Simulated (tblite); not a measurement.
# GFN2-xTB run of C3H7PSi (SMILES C[SiH2]P1C=C1)

What is the energy change on altering one bond length of C3H7PSi at GFN2-xTB? 

Program for the calculation: tblite 0.8.0.

19 further runs of the same task are left out: 19 set aside as unsound or not needed.

### 1 Starting point

C3H7PSi: 12 atoms, total charge 0, spin state singlet. As SMILES, `C[SiH2]P1C=C1`. Geometry: relaxed at GFN2-xTB. This is one conformer, not always the lowest.

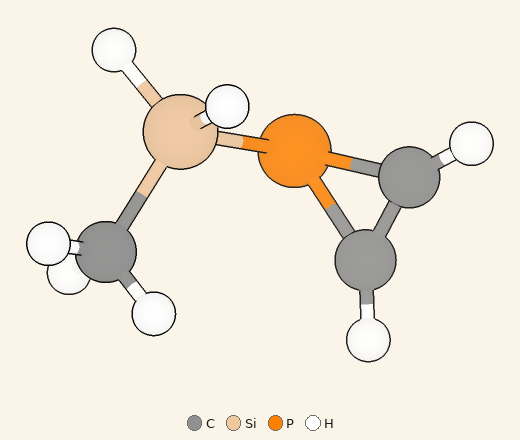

The structure, seen from a chosen angle (carbon grey, silicon light orange, phosphorus orange, hydrogen white).

### 2 Energy and gradient at GFN2-xTB

Input file start.xyz:

```xyz
12

C     -1.045320     1.492630     0.481390
Si     0.697410     0.746850     0.662010
P      1.248820    -0.389460    -1.219450
C     -0.142810    -1.607040    -1.308640
C      0.886120    -2.129900    -0.710550
H     -1.316980     2.078140     1.353920
H     -1.795220     0.715820     0.356280
H     -1.098930     2.144730    -0.386260
H      0.718860    -0.108300     1.858660
H      1.685940     1.817470     0.822750
H     -1.136310    -1.763890    -1.662820
H      1.298430    -2.997060    -0.247290
```

Input file calc.py:

```python
import json
import numpy as np
from ase.io import read
from tblite.ase import TBLite
from ase.units import Hartree
from ase.units import Debye

atoms = read("start.xyz")
start = atoms.get_positions()

atoms.calc = TBLite(
    method="GFN2-xTB",
    charge=0,
    multiplicity=1,
    accuracy=0.1,
    spin_polarization=1.0,
)
print(f"Potential energy: {atoms.get_potential_energy() / Hartree:.6f} Eh")
print(f"Dipole: {np.linalg.norm(atoms.get_dipole_moment()) / Debye:.4f} D")
print("Charges:", np.round(atoms.get_charges(), 4))
print("Forces (eV/angstrom):")
for a, F in zip(atoms, atoms.get_forces()):
    print(f"{a.symbol:<2} {F[0]:11.6f} {F[1]:11.6f} {F[2]:11.6f}")
json.dump(dict(energy=atoms.get_potential_energy(), forces=atoms.get_forces().tolist(), dipole=atoms.get_dipole_moment().tolist(), charges=atoms.get_charges().tolist(),
               symbols=atoms.get_chemical_symbols(), start=start.tolist(), final=atoms.positions.tolist()), open("results.json", "w"))
```

The run is started by

```
$ python calc.py
```

The program printed:

```text
------------------------------------------------------------
  cycle        total energy    energy error   density error
------------------------------------------------------------
      1     -13.99386368206  -1.4200622E+01   1.7781039E-01
      2     -14.11117841649  -1.1731473E-01   7.0886017E-02
      3     -14.12703236762  -1.5853951E-02   5.4881878E-02
      4     -14.13105889825  -4.0265306E-03   1.0468978E-02
      5     -14.13121115323  -1.5225497E-04   9.7208893E-03
      6     -14.13125676768  -4.5614457E-05   6.6336232E-03
      7     -14.13151855082  -2.6178314E-04   3.0446825E-03
      8     -14.13154092318  -2.2372361E-05   7.6168395E-04
      9     -14.13154115162  -2.2843548E-07   2.8482845E-04
     10     -14.13154124785  -9.6231849E-08   1.3614249E-04
     11     -14.13154135258  -1.0472985E-07   7.7854255E-05
     12     -14.13154135943  -6.8524244E-09   2.8874895E-05
     13     -14.13154135982  -3.9161385E-10   8.0888856E-06
     14     -14.13154135983  -8.3968388E-12   5.7200880E-06
     15     -14.13154135990  -6.9634964E-11   1.5448404E-06
------------------------------------------------------------

 total:                                   0.033 sec
Potential energy: -14.131541 Eh
Dipole: 1.9440 D
Charges: [-0.1941  0.4451 -0.2036 -0.0359 -0.0367  0.0277  0.0292  0.0327 -0.0847
 -0.0925  0.0562  0.0566]
Forces (eV/angstrom):
C     0.001831    0.003455   -0.000278
Si   -0.001005    0.000405   -0.004940
P    -0.001042    0.010879   -0.008727
C     0.000425    0.005620   -0.003538
C     0.001073   -0.013006    0.008292
H     0.000379    0.001008   -0.000788
H    -0.001346    0.000982    0.001924
H    -0.001820   -0.003860    0.001373
H    -0.001153   -0.004764    0.003106
H     0.001767    0.001054    0.001880
H     0.000916   -0.000826   -0.000501
H    -0.000026   -0.000947    0.002198
```

It took 2.2 s on 1 thread of Intel Xeon at 2.50GHz (Skylake/Cascade Lake), shared host; peak memory 0.087 GiB.

### 3 The distorted shape at the same level

Input file xtb_job.py:

```python
import json
import numpy as np
from tblite.interface import Calculator

symbols = ["C", "Si", "P", "C", "C", "H", "H", "H", "H", "H", "H", "H"]
numbers = np.array([6, 14, 15, 6, 6, 1, 1, 1, 1, 1, 1, 1])
positions = np.array([  # bohr
    [-2.092227, 3.066438, 0.778395],
    [1.201055, 1.657118, 1.119718],
    [2.243069, -0.490197, -2.435727],
    [-0.386731, -2.791090, -2.604271],
    [1.557665, -3.779152, -1.474045],
    [-2.605590, 4.172891, 2.427238],
    [-3.509333, 1.598480, 0.541972],
    [-2.193536, 4.298728, -0.861226],
    [1.241590, 0.041119, 3.381058],
    [3.069106, 3.680296, 1.423472],
    [-2.264173, -3.087493, -3.273574],
    [2.453677, -5.663623, -0.467310],
])

tb = Calculator("GFN2-xTB", numbers, positions, charge=0, uhf=0)
tb.set("verbosity", 0)
tb.set("accuracy", 0.1)
tb.add("spin-polarization", 1.0)
sp = tb.singlepoint()

print(f"E(total): {sp.get('energy') * 2625.4996:.8f} kJ/mol")
eps = np.atleast_2d(sp.get("orbital-energies")) * 27.211386
occ = np.atleast_2d(sp.get("orbital-occupations"))
filled = occ.sum(axis=0) if eps.shape[0] == 1 else occ[0]
homo = np.nonzero(filled > 0.5)[0].max()
print(f"HOMO {eps[0, homo]:.4f} eV")
if homo + 1 < eps.shape[1]:
    print(f"LUMO {eps[0, homo + 1]:.4f} eV, gap {eps[0, homo + 1] - eps[0, homo]:.4f} eV")
mu = sp.get("dipole") * 2.541746
print(f"Dipole moment: {np.linalg.norm(mu):.4f} D, components " + " ".join(f"{c:.4f}" for c in mu))
q = sp.get("charges")
g = sp.get("gradient")
print("atom     charge      dE/dx        dE/dy        dE/dz   (Eh/bohr)")
for i, s in enumerate(symbols):
    print(f"{s:<2}{i + 1:<3} {q[i]:9.4f} {g[i, 0]:12.7f} {g[i, 1]:12.7f} {g[i, 2]:12.7f}")
print(f"gradient norm {np.linalg.norm(g):.6f} Eh/bohr")
out = {k: np.asarray(sp.get(k)).tolist() for k in ("energy", "gradient", "charges", "dipole", "orbital-energies", "orbital-occupations")}
out.update(symbols=symbols, positions=(positions * 0.529177210903).tolist())
json.dump(out, open("results.json", "w"))
```

The run is started by

```
$ python xtb_job.py
```

The program printed:

```text
E(total): -37072.23575174 kJ/mol
HOMO -9.5023 eV
LUMO -6.2426 eV, gap 3.2597 eV
Dipole moment: 1.9052 D, components -1.5087 -0.7169 0.9164
atom     charge      dE/dx        dE/dy        dE/dz   (Eh/bohr)
C 1     -0.1941   -0.0000429   -0.0001070    0.0000639
Si2      0.4450   -0.0000553    0.0000366   -0.0002353
P 3     -0.1990   -0.0012485    0.0015319   -0.0009628
C 4     -0.0349   -0.0012244    0.0041452   -0.0019683
C 5     -0.0279   -0.0233493    0.0457963   -0.0249269
H 6      0.0282   -0.0000004   -0.0000168    0.0000236
H 7      0.0294    0.0000197    0.0000007   -0.0000486
H 8      0.0331    0.0000703    0.0000358   -0.0000105
H 9     -0.0842    0.0000158    0.0000480    0.0000779
H 10    -0.0920   -0.0000322   -0.0000971   -0.0000205
H 11     0.0554    0.0001682    0.0001697    0.0000608
H 12     0.0411    0.0256789   -0.0515434    0.0279467
gradient norm 0.085957 Eh/bohr
```

It took 1 s on 1 thread of Intel Xeon at 2.50GHz (Skylake/Cascade Lake), shared host.

### 4 Outcome

At GFN2-xTB:

```
                                                          quantity         value
                                         first shape: total energy  -14.13154 Eh
                                        first shape: dipole moment        1.94 D
                             first shape: largest force on an atom    0.015 eV/Å
                                     distorted shape: total energy  -14.12007 Eh
                                    distorted shape: dipole moment        1.91 D
                                      distorted shape: HOMO energy      -9.50 eV
                                      distorted shape: LUMO energy      -6.24 eV
                                    distorted shape: HOMO–LUMO gap       3.26 eV
                         distorted shape: largest force on an atom    3.291 eV/Å
energy change with the C5–H12 bond stretched from 1.066 to 1.226 Å      0.312 eV
```

**Reading.** With the C5–H12 bond stretched from 1.066 to 1.226 Å the energy rises by 0.31 eV (7.2 kcal/mol). Mulliken charges (first shape) run from -0.20 on P3 to +0.45 on Si2.
